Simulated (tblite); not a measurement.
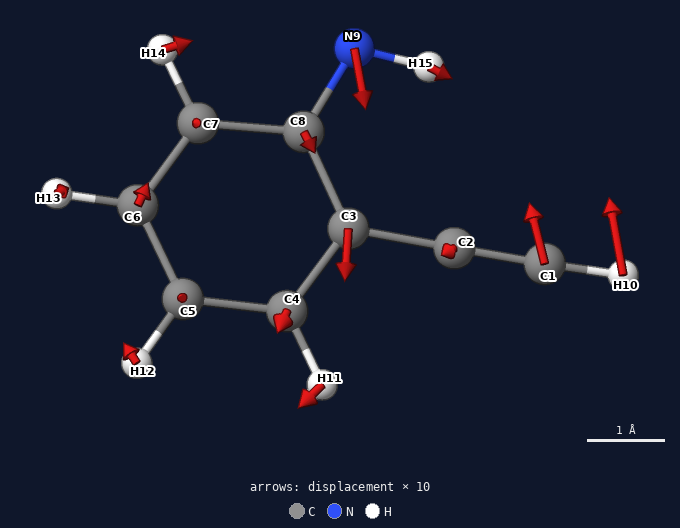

A relaxation of C₈H₆N (multiplicity 2). The starting structure is drawn; red arrows show the displacements, 10 times their true length. The two geometries are superimposed by the best rigid fit.

A ball-and-stick model, seen at a tilt.

All numbers below come from tblite, GFN2-xTB geometry optimisation, gas phase. 

> Describe the change and its energy.

The largest move after the best rigid fit is that of H10, 0.11 Å. By element the largest moves are H 0.11 Å, C 0.09 Å, N 0.08 Å. Some distances before and after: C8–N9 1.344 → 1.299 Å, C6–C7 1.404 → 1.365 Å, C3–C8 1.422 → 1.453 Å, C7–C8 1.408 → 1.433 Å. Bond angles that change, for instance: C8–N9–H15 108.6° → 113.7°, C2–C3–C8 122.6° → 118.9°, C2–C3–C4 117.3° → 120.8°. Over 35 geometry steps the energy falls by 14.6 kJ/mol. The run took 0.21 s on 1 thread of Arm Neoverse V1, on a shared host.
